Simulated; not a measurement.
## Run report: TiO (charge +1), single-point calculation

- system: TiO, charge +1, multiplicity 2
- method: UKS r2SCAN-D4/def2-TZVPP

The geometry comes from this level: PBE0-D4/def2-TZVPP.

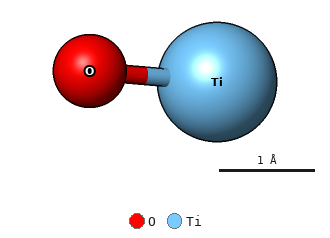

Fig. 1: The structure (ball-and-stick view, seen at an oblique angle). Sticks mark near contacts.

**The input**
```yaml
crystal:
  periodic: [false, false, false]
  atoms:
    - { symbol: O, position_ang: [0.0, 0.0, 0.06145622] }
    - { symbol: Ti, position_ang: [0.0, 0.0, 1.61642378] }
magnetization:
  spin_polarized: true
  initial_magnetization: 1
total_charge: 1
basis:
  gaussian: { orbitals: def2-TZVPP }
hamiltonian:
  xc: r2scan
  dispersion: d4
```

Machine: 2 threads of Arm Neoverse N1, 98 GiB of memory available, shared host.

Command:
```bash
dft run input.yaml --threads 2 --pin off --max-ram 5120MiB --backend cpu --events-out ev --progress --plain --runs-dir out
```

**Output**
```
Engine: dft, aarch64-unknown-linux-gnu
Functional definition: r2SCAN
  parameter k0 = 0.174
  parameter k1 = 0.065
  parameter a1 = 4.9479
  exchange = r2scan_x(k0 = k0, k1 = k1, a1 = a1)
  correlation = r2scan_c
583 factors; their error is unknown
mean field evaluation 1: about -25118.1493 eV, gradient 9.9e1 eV
mean field evaluation 2: about -24697.8072 eV, gradient 2.8e2 eV
mean field evaluation 4: about -25148.9943 eV, gradient 3.5e1 eV
mean field evaluation 8: about -25153.8851 eV, gradient 6.7e-1 eV
mean field evaluation 16: about -25153.8837 eV, gradient 1.2e-3 eV
mean field evaluation 32: about -25151.6716 eV, gradient 2.1e0 eV
mean field -25153.88369234 eV, -924.3881757787 hartree, gradient 3.3e-6 eV, S^2 0.763808; 3 other end points of the search recorded, 0 dependent functions left out
reference -25153.88370558 eV, -924.3881762654 hartree; 15, 14 occupied and 80, 81 virtual orbitals, 583 factors
Total energy: -25153.88992880 eV, -924.3884049643 hartree
```

**Key numbers**

```tsv
quantity	value
outcome	converged
total energy	−25153.8899 eV
mean-field energy	−25153.8837 eV
⟨S²⟩	0.764
SCF solution under orbital rotations	stable
wall time	14 s (CPU time 26 s)
peak memory	0.2 GiB
```
